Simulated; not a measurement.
# armchair graphene nanoribbon (N = 8, H edges): bands by functional and under strain, part 3 of 4

Wanted: the relaxed geometry and the bands of the armchair graphene nanoribbon (N = 8, H edges).

DFT PBE, plane waves, PAW; relaxation of a wire's period (the session's first sound run).

So far, band gap (eV): step 3 (bands of the perfect wire, PBE) 0.256; step 4 (levels at the same atoms, level LDA, cutoff 420 eV, LDA PBE) 0.257; step 5 (another level of theory, level PBEsol, cutoff 420 eV, PBEsol PBE) 0.255; step 6 (another level of theory, level r2SCAN, cutoff 500 eV, r2SCAN PBE) 0.271.

## Step 8: Strain along the wire, period over the relaxed period 1.06, k-mesh 1×1×14

This step: DFT PBE, plane waves, PAW; relaxation at a fixed period.

The period is set to 1.06 times the relaxed one and the atoms relax within it: strain changes bond lengths and angles, which shifts the bands against each other. Against the first PBE run of this kind, the mesh along the wire has 14 points against 19.

The cell differs from the one that the last finished run ended in (c 4.296 → 4.554 Å).

File input.yaml:

```yaml
crystal:
  lattice:
    - [17.462, 0.0, 0.0]
    - [0.0, 7.0, 0.0]
    - [0.0, 0.0, 4.5537444927]
  atoms:
    - { symbol: C, position: [0.254433472, 0.5, 0.007218394] }
    - { symbol: C, position: [0.393956977, 0.5, 0.999879905] }
    - { symbol: C, position: [0.535233136, 0.5, 0.00061523] }
    - { symbol: C, position: [0.676546805, 0.5, 0.99938172] }
    - { symbol: C, position: [0.254433472, 0.5, 0.326114939] }
    - { symbol: C, position: [0.393956977, 0.5, 0.333453428] }
    - { symbol: C, position: [0.535233136, 0.5, 0.332718104] }
    - { symbol: C, position: [0.676546805, 0.5, 0.333951613] }
    - { symbol: H, position: [0.800420734, 0.5, 0.387504246] }
    - { symbol: H, position: [0.199555608, 0.5, 0.445829088] }
    - { symbol: C, position: [0.323429536, 0.5, 0.49938172] }
    - { symbol: C, position: [0.464743206, 0.5, 0.50061523] }
    - { symbol: C, position: [0.606019365, 0.5, 0.499879905] }
    - { symbol: C, position: [0.74554287, 0.5, 0.507218394] }
    - { symbol: C, position: [0.323429536, 0.5, 0.833951613] }
    - { symbol: C, position: [0.464743206, 0.5, 0.832718104] }
    - { symbol: C, position: [0.606019365, 0.5, 0.833453428] }
    - { symbol: C, position: [0.74554287, 0.5, 0.826114939] }
    - { symbol: H, position: [0.199555608, 0.5, 0.887504246] }
    - { symbol: H, position: [0.800420734, 0.5, 0.945829088] }
kpoints:
  mp_grid: { grid: [1, 1, 14] }
  band_path: { path: ["Γ", Z], npoints: 50 }
scf:
  occupations: { method: fermi_dirac, width: 0.05 }
hamiltonian:
  xc: pbe
relax:
  max_steps: 40
  f_tol: 0.02
output:
  stress: true
```

Command:

```sh
> dft run input.yaml --threads 8 --pin off --max-ram 16384MiB --backend cpu --events-out ev --progress --plain --runs-dir out
```

Numbers of over 12 decimals in the logs are rounded to 6 here.

Output:

```text
Warning: output.stress: scf.convergence.dr2_threshold = 1e-7 eV (the SCF's general default) is looser than the 2e-9 eV advised for a printed stress (1e-10 eV for each atom of the cell: 20). What an SCF threshold leaves in a stress goes as its square root, and in the free energy as the threshold itself, and one threshold admits the most on a small cell: [figures from the program's tests cut] Every solve of this run an [...]
[...]
Crystal: 20 atoms, lattice volume = 556.622 Å³
Basis set: ecut = 420 eV, 10879 PW (Γ), exchange–correlation on 240×96×64 points (8 copies of the dense FFT grid, shifted against one another)
Bands: 54, of which v1, the nominal top of the filled ones, is band 34 counted from 1 (33 counted from 0)
Symmetry: 8 space group operations
[...]
k-points: 8 of 14
[...]
SCF iter   1: F=—  HF=-4076.796793 eV  |F-HF|=—  |Δ(HF+E_count)|=         —  Δρ=2.30e-3  dr2=1.03e-1  ethr=1.77e-3  ⟨swp⟩=8.4  Hψ=2360  notcnv=0  defer=68
[...]
SCF iter   6: F=-4076.776066 eV  HF=-4076.776067 eV  |F-HF|=9.03e-7  |Δ(HF+E_count)|=   7.82e-6  Δρ=2.28e-5  dr2=3.14e-6  ethr=1.47e-8  ⟨swp⟩=5.0  Hψ=1401  notcnv=0
SCF 1 converged in 6 iterations: F = -4076.776066 eV  dr2 = 3.14e-6
[...]
relax step   1: F+E_penalty+E_count = -4076.77606630 eV  Δ(F+E_penalty+E_count) = +0.000e0 eV  max|allowed force component| = 1.040e0 eV/Å  Δτ_max = 0.0000 Å  (6 SCF iters, dr2 threshold 1.00e-5 eV, accepted)
[...]
SCF iter   6: F=-4076.962894 eV  HF=-4076.962893 eV  |F-HF|=1.20e-6  |Δ(HF+E_count)|=   1.01e-6  Δρ=2.74e-5  dr2=2.84e-6  ethr=9.93e-8  ⟨swp⟩=4.0  Hψ=1201  notcnv=0
SCF 2 converged in 6 iterations: F = -4076.962894 eV  dr2 = 2.84e-6
[...]
relax step   2: F+E_penalty+E_count = -4076.96289435 eV  Δ(F+E_penalty+E_count) = -1.868e-1 eV  max|allowed force component| = 2.774e-1 eV/Å  Δτ_max = 0.0673 Å  (6 SCF iters, dr2 threshold 6.75e-5 eV, accepted)
SCF iter   1: F=—  HF=-4076.986124 eV  |F-HF|=—  |Δ(HF+E_count)|=         —  Δρ=2.25e-3  dr2=2.11e-2  ethr=2.69e-4  ⟨swp⟩=3.9  Hψ=978  notcnv=0  defer=95
[...]
SCF iter   6: F=-4076.981221 eV  HF=-4076.981221 eV  |F-HF|=9.24e-8  |Δ(HF+E_count)|=   6.89e-7  Δρ=9.29e-6  dr2=4.08e-7  ethr=7.07e-9  ⟨swp⟩=4.0  Hψ=1273  notcnv=0
SCF 3 converged in 6 iterations: F = -4076.981221 eV  dr2 = 4.08e-7
[...]
relax step   3: F+E_penalty+E_count = -4076.98122097 eV  Δ(F+E_penalty+E_count) = -1.833e-2 eV  max|allowed force component| = 9.110e-2 eV/Å  Δτ_max = 0.0263 Å  (6 SCF iters, dr2 threshold 4.81e-6 eV, accepted)
[...]
relax step   4: F+E_penalty+E_count = -4076.98173241 eV  Δ(F+E_penalty+E_count) = -5.114e-4 eV  max|allowed force component| = 1.658e-2 eV/Å  Δτ_max = 0.0024 Å  (5 SCF iters, dr2 threshold 5.91e-7 eV, accepted)
[...]
SCF iter   3: F=-4076.981732 eV  HF=-4076.981732 eV  |F-HF|=8.53e-10  |Δ(HF+E_count)|=   6.01e-9  Δρ=1.20e-6  dr2=5.81e-9  ethr=2.87e-11  ⟨swp⟩=3.0  Hψ=1209  notcnv=0
SCF 5 converged in 3 iterations: F = -4076.981732 eV  dr2 = 5.81e-9
relax step   5: F+E_penalty+E_count = -4076.98173245 eV  Δ(F+E_penalty+E_count) = -4.096e-8 eV  max|allowed force component| = 1.652e-2 eV/Å  Δτ_max = 0.0000 Å  (3 SCF iters, accepted)
[...]
the search or the solves at the SCF's close may have found levels that the self-consistency loop had missed (the run counts none). By its estimate they hold under 1e-12 electrons; where the run keeps them, the occupations were computed again with them
the band table was solved once a step of the walk had ended and its energy, with any forces and stress, was formed, with the checks that follow a solve (3200 applications of the Hamiltonian). They found nothing against the state; the energy, forces and stress were not computed again (output.eigenvalues in the input reference)
[...]
SCF converged after 3 iterations
Free energy (F): -4076.981732 eV
[...]
Internal energy: -4076.981260 eV  (E = F + TS)
E sigma→0 (E₀):  -4076.981496 eV
Entropy (-TS):   -0.000473 eV (-0.024 meV/atom)
Fermi energy:    -1.128729 eV
[...]
--- Forces (eV/Å), atoms counted from 1 ---
  atom   1  C      0.00492129     0.00000000     0.00716417
  atom   2  C     -0.00083273    -0.00000000    -0.00043840
  atom   3  C      0.00074949     0.00000000     0.01423620
  atom   4  C      0.01652291     0.00000000    -0.00746222
  atom   5  C      0.00492129     0.00000000    -0.00716417
  atom   6  C     -0.00083273    -0.00000000     0.00043840
  atom   7  C      0.00074949    -0.00000000    -0.01423620
  atom   8  C      0.01652291    -0.00000000     0.00746222
  atom   9  H     -0.01002531     0.00000000    -0.00526652
  atom  10  H      0.01002531     0.00000000     0.00526652
  atom  11  C     -0.01652291    -0.00000000    -0.00746222
  atom  12  C     -0.00074949     0.00000000     0.01423620
  atom  13  C      0.00083273    -0.00000000    -0.00043840
  atom  14  C     -0.00492129     0.00000000     0.00716417
  atom  15  C     -0.01652291     0.00000000     0.00746222
  atom  16  C     -0.00074949    -0.00000000    -0.01423620
  atom  17  C      0.00083273    -0.00000000     0.00043840
  atom  18  C     -0.00492129     0.00000000    -0.00716417
  atom  19  H      0.01002531     0.00000000    -0.00526652
  atom  20  H     -0.01002531     0.00000000     0.00526652
  max |Σ_I F_I| component: 1.73e-18 eV/Å
--- Stress (GPa, compression-positive) ---
       -0.022653       0.000000       0.000000
        0.000000       0.119496       0.000000
        0.000000       0.000000     -12.292869
  P = ⅓ Tr σ = -4.0653 GPa (-40.653 kbar)
--- Band table (eV; the first three rows and the last of 8) ---
  k-point 0: bands = [... 30 lower, -3.5764, -2.7291, -2.5692, -1.3907, -0.8668, 0.1563, 0.5321, 0.5336, ... 16 higher]
  k-point 1: bands = [... 30 lower, -3.7138, -2.8964, -2.5786, -1.7341, -0.5242, 0.3408, 0.5240, 0.7108, ... 16 higher]
  k-point 2: bands = [... 30 lower, -4.0623, -3.2935, -2.6229, -2.2441, -0.0156, 0.5033, 0.8067, 1.1815, ... 16 higher]
  k-point 7: bands = [... 30 lower, -4.6008, -4.6008, -3.3876, -3.3876, 0.9956, 0.9956, 2.5436, 2.5436, ... 16 higher]
--- Relaxed structure (5 steps of the walk, 5 accepted, 0 SCFs on fresh bases) ---
  F+E_penalty+E_count = -4076.98173245 eV   max|allowed force component| = 1.652e-2 eV/Å
  atoms:
    - { symbol: C, position: [0.257854, 0.5, 0.011960] }
    - { symbol: C, position: [0.394927, 0.5, 1.001025] }
    - { symbol: C, position: [0.534666, 0.5, -1.8872257493325393e-5] }
    - { symbol: C, position: [0.675212, 0.5, 0.998683] }
    - { symbol: C, position: [0.257854, 0.5, 0.321374] }
    - { symbol: C, position: [0.394927, 0.5, 0.332309] }
    - { symbol: C, position: [0.534666, 0.5, 0.333352] }
    - { symbol: C, position: [0.675212, 0.5, 0.334651] }
    - { symbol: H, position: [0.798242, 0.5, 0.406471] }
    - { symbol: H, position: [0.201734, 0.5, 0.426863] }
    - { symbol: C, position: [0.324765, 0.5, 0.498683] }
    - { symbol: C, position: [0.465311, 0.5, 0.499981] }
    - { symbol: C, position: [0.605049, 0.5, 0.501025] }
    - { symbol: C, position: [0.742123, 0.5, 0.511960] }
    - { symbol: C, position: [0.324765, 0.5, 0.834651] }
    - { symbol: C, position: [0.465311, 0.5, 0.833352] }
    - { symbol: C, position: [0.605049, 0.5, 0.832309] }
    - { symbol: C, position: [0.742123, 0.5, 0.821374] }
    - { symbol: H, position: [0.201734, 0.5, 0.906471] }
    - { symbol: H, position: [0.798242, 0.5, 0.926863] }
```

Wall time 13 s (8 threads of Arm Neoverse V2, shared host); peak memory 1.8 GiB.

The steps of the relaxation:

| step | energy less that of the first step (eV) | largest force component (eV/Å) |
| --- | --- | --- |
| 1 | 0.0000 | 1.0395 |
| 2 | -0.1868 | 0.2774 |
| 3 | -0.2052 | 0.0911 |
| 4 | -0.2057 | 0.0166 |
| 5 | -0.2057 | 0.0165 |

The run keeps the 8 symmetry operations that it works with, so distortions that break them were not tested.

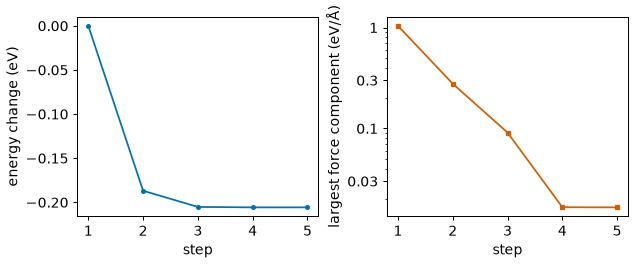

Energy and largest force along the relaxation.

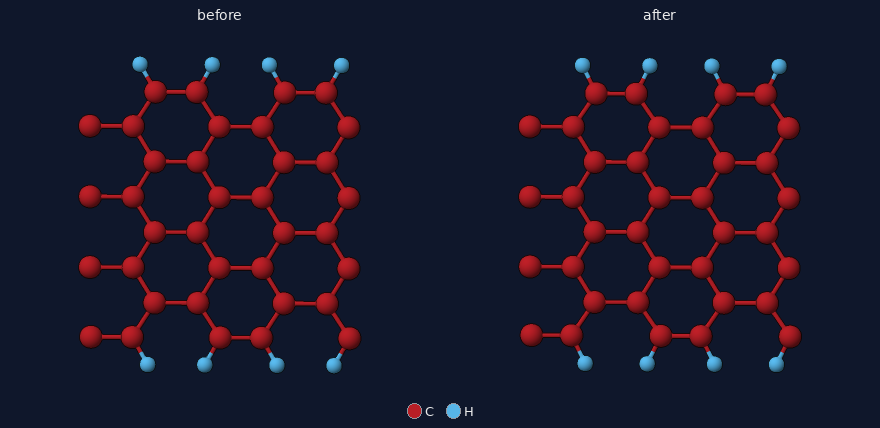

The structure before and after the relaxation, drawn at the same scale.

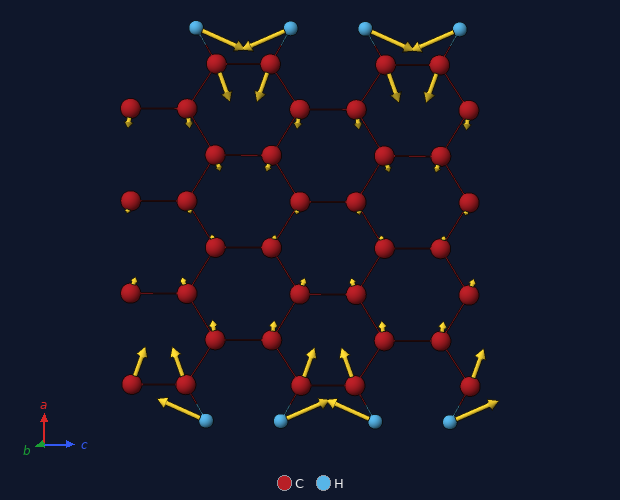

Displacements in the relaxation, exaggerated; the longest in the cell stands for 0.09 Å. 1×1×2 cells are drawn. Some periodic images of atoms are drawn too.

The atoms that moved most (Å):

| atom | dx | dy | dz | length |
| --- | --- | --- | --- | --- |
| H20 | -0.038 | 0.000 | -0.086 | 0.094 |
| H10 | 0.038 | 0.000 | -0.086 | 0.094 |
| H9 | -0.038 | 0.000 | 0.086 | 0.094 |
| H19 | 0.038 | 0.000 | 0.086 | 0.094 |
| C14 | -0.060 | 0.000 | 0.022 | 0.064 |
| C18 | -0.060 | 0.000 | -0.022 | 0.064 |
| C1 | 0.060 | 0.000 | 0.022 | 0.064 |
| C5 | 0.060 | 0.000 | -0.022 | 0.064 |

The relaxed structure:

```cif
data_structure
_symmetry_space_group_name_H-M 'P 1'
_symmetry_Int_Tables_number 1
_cell_length_a 17.4620
_cell_length_b 7.0000
_cell_length_c 4.5537
_cell_angle_alpha 90.000
_cell_angle_beta 90.000
_cell_angle_gamma 90.000
_cell_volume 556.62
loop_
_atom_site_label
_atom_site_type_symbol
_atom_site_fract_x
_atom_site_fract_y
_atom_site_fract_z
_atom_site_occupancy
C1 C 0.25785 0.50000 0.01196 1
C2 C 0.39493 0.50000 0.00102 1
C3 C 0.53467 0.50000 0.99998 1
C4 C 0.67521 0.50000 0.99868 1
C5 C 0.25785 0.50000 0.32137 1
C6 C 0.39493 0.50000 0.33231 1
C7 C 0.53467 0.50000 0.33335 1
C8 C 0.67521 0.50000 0.33465 1
H9 H 0.79824 0.50000 0.40647 1
H10 H 0.20173 0.50000 0.42686 1
C11 C 0.32476 0.50000 0.49868 1
C12 C 0.46531 0.50000 0.49998 1
C13 C 0.60505 0.50000 0.50102 1
C14 C 0.74212 0.50000 0.51196 1
C15 C 0.32476 0.50000 0.83465 1
C16 C 0.46531 0.50000 0.83335 1
C17 C 0.60505 0.50000 0.83231 1
C18 C 0.74212 0.50000 0.82137 1
H19 H 0.20173 0.50000 0.90647 1
H20 H 0.79824 0.50000 0.92686 1
```

This step gave:

- energy at zero smearing: -4076.9815 eV
- band gap: 0.5239 eV

The electronic bands at the labelled points (eV, zero at the Fermi level):

| point | band 31 | band 32 | band 33 | band 34 | band 35 | band 36 | band 37 | band 38 |
| --- | --- | --- | --- | --- | --- | --- | --- | --- |
| Γ | -2.45 | -1.60 | -1.44 | -0.26 | 0.26 | 1.28 | 1.66 | 1.66 |
| Z | -3.47 | -3.47 | -2.26 | -2.26 | 2.12 | 2.12 | 3.67 | 3.67 |

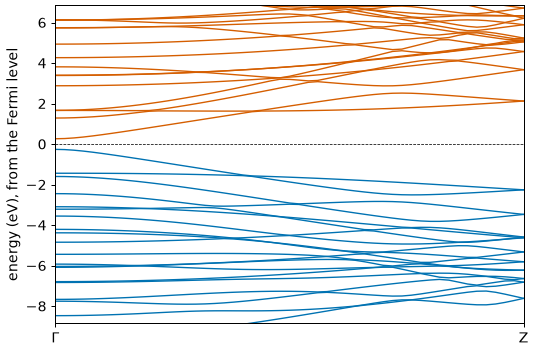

Electronic bands along the path; lines of filled and empty bands in two colours.

The gap is 0.524 eV, against 0.256 eV under PBE at the relaxed period.

## Step 9: At a strained period, period over the relaxed period 0.94, k-mesh 1×1×15

The period is set to 0.94 times the relaxed one and the atoms relax within it: strain changes bond lengths and angles, which shifts the bands against each other. Against the first PBE run of this kind, the mesh along the wire has 15 points against 19.

The cell differs from the one that the last finished run ended in (c 4.554 → 4.038 Å).

input.yaml: that of step 8 with these lines changed.

```diff
@@ -4,3 +4,3 @@
     - [0.0, 7.0, 0.0]
-    - [0.0, 0.0, 4.5537444927]
+    - [0.0, 0.0, 4.0382262482]
   atoms:
@@ -27,3 +27,3 @@
 kpoints:
-  mp_grid: { grid: [1, 1, 14] }
+  mp_grid: { grid: [1, 1, 15] }
   band_path: { path: ["Γ", Z], npoints: 50 }
```

Output:

```text
[...]
Crystal: 20 atoms, lattice volume = 493.609 Å³
Basis set: ecut = 420 eV, 9661 PW (Γ), exchange–correlation on 240×96×54 points (8 copies of the dense FFT grid, shifted against one another)
Bands: 54, of which v1, the nominal top of the filled ones, is band 34 counted from 1 (33 counted from 0)
Symmetry: 8 space group operations
[...]
- { symbol: H, position: [0.803549, 0.5, 0.370908] }
    - { symbol: H, position: [0.196427, 0.5, 0.462426] }
[...]
- { symbol: C, position: [0.321318, 0.5, 0.836676] }
    - { symbol: C, position: [0.464181, 0.5, 0.835254] }
    - { symbol: C, position: [0.607381, 0.5, 0.836313] }
    - { symbol: C, position: [0.749548, 0.5, 0.831912] }
    - { symbol: H, position: [0.196427, 0.5, 0.870908] }
    - { symbol: H, position: [0.803549, 0.5, 0.962426] }
[key lines of the parts left out:]
SCF converged after 5 iterations
Free energy (F): -4076.629380 eV
Fermi energy:    -0.408890 eV
P = ⅓ Tr σ = 5.8225 GPa (58.225 kbar)
```

It took 12 s on 8 threads; peak memory 1.6 GiB; 89 s of CPU time.

The steps of the relaxation:

| step | energy less that of the first step (eV) | largest force component (eV/Å) |
| --- | --- | --- |
| 1 | 0.0000 | 2.8901 |
| 2 | -0.3143 | 0.7336 |
| 3 | -0.3549 | 0.1411 |
| 4 | -0.3556 | 0.0520 |
| 5 | -0.3558 | 0.0023 |

Forces are held to the 8 operations that the run works with; a distortion that breaks them can't arise in this run.

The atoms that moved most (Å):

| atom | dx | dy | dz | length |
| --- | --- | --- | --- | --- |
| H19 | -0.055 | 0.000 | -0.067 | 0.086 |
| H10 | -0.055 | 0.000 | 0.067 | 0.086 |
| H9 | 0.055 | 0.000 | -0.067 | 0.086 |
| H20 | 0.055 | 0.000 | 0.067 | 0.086 |
| C5 | -0.070 | 0.000 | 0.023 | 0.074 |
| C1 | -0.070 | 0.000 | -0.023 | 0.074 |
| C18 | 0.070 | 0.000 | 0.023 | 0.074 |
| C14 | 0.070 | 0.000 | -0.023 | 0.074 |

The relaxed structure:

```xyz
20
Lattice="17.4620 0.0000 0.0000 0.0000 7.0000 0.0000 0.0000 0.0000 4.0382" Properties=species:S:1:pos:R:3
C     4.3730    3.5000    0.0057
C     6.8555    3.5000    4.0262
C     9.3561    3.5000   -0.0078
C    11.8507    3.5000    4.0247
C     4.3730    3.5000    1.3403
C     6.8555    3.5000    1.3581
C     9.3561    3.5000    1.3538
C    11.8507    3.5000    1.3596
H    14.0316    3.5000    1.4978
H     3.4300    3.5000    1.8674
C     5.6108    3.5000    2.0056
C     8.1055    3.5000    2.0114
C    10.6061    3.5000    2.0071
C    13.0886    3.5000    2.0249
C     5.6108    3.5000    3.3787
C     8.1055    3.5000    3.3729
C    10.6061    3.5000    3.3772
C    13.0886    3.5000    3.3594
H     3.4300    3.5000    3.5169
H    14.0316    3.5000    3.8865
```

This step gave:

| Property | Result |
| --- | --- |
| band gap | 0.9687 eV |

The gap is 0.969 eV, against 0.256 eV under PBE at the relaxed period.

(Part 3 of 4 ends here.)

[Logs are printed without paths, hosts, clocks, repeated set-up lines and the standing remarks that a program may print on its own settings, such as how far it seeks lower states.]

[Hosts, paths, dates, database ids (printed as entryN), source tags and the programs' standing remarks are cut or masked in the printed files.]
